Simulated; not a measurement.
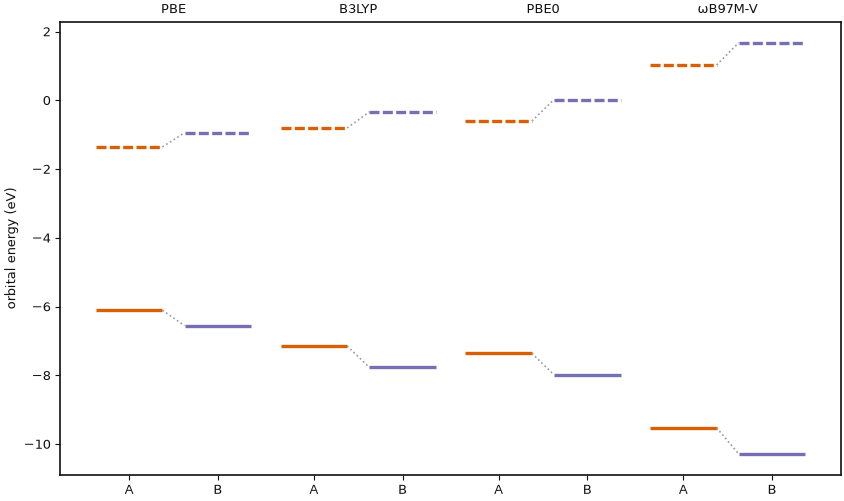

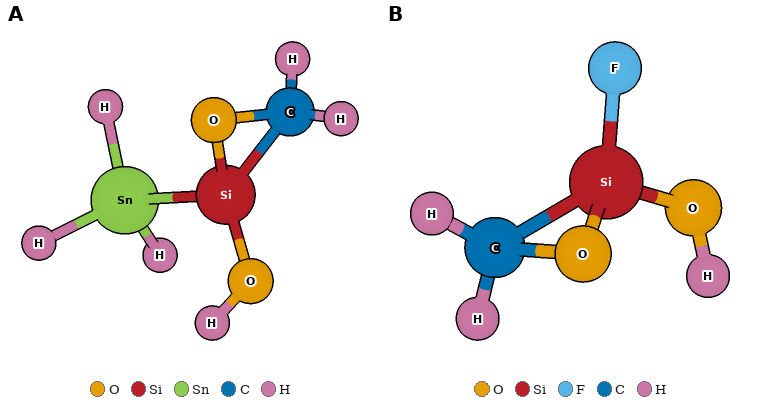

One change: A, CH₆O₂SiSn (SMILES O[Si@]1([SnH3])CO1), becomes B, CH₃FO₂Si (SMILES O[Si@@]1(F)CO1). SnH₃ on Si is replaced by F. HOMO (solid) and LUMO (dashed) computed in def2-TZVPP at PBE0-D4/def2-TZVP geometries, both minima by their frequencies, gas phase. Empty levels above zero depend strongly on the basis.

### What does the change do to HOMO and LUMO?

PBE: the HOMO falls by 0.45 eV, the LUMO rises by 0.41 eV, and the separation goes from 4.75 to 5.61 eV. B3LYP: the HOMO falls by 0.62 eV, the LUMO rises by 0.46 eV, and the separation goes from 6.34 to 7.43 eV. PBE0: the HOMO falls by 0.63 eV, the LUMO rises by 0.62 eV, and the separation goes from 6.76 to 8.01 eV. ωB97M-V: the HOMO falls by 0.77 eV, the LUMO rises by 0.65 eV, and the separation goes from 10.55 to 11.97 eV.

### Do the functionals agree on the effect?

They agree on the direction for both levels; the HOMO shift lies between −0.77 and −0.45 eV and the LUMO shift between 0.41 and 0.65 eV, while the separations themselves differ by up to 6.4 eV between functionals.

Note: core potentials past krypton; spin-orbit coupling is left out, and with Sn it can shift these values.
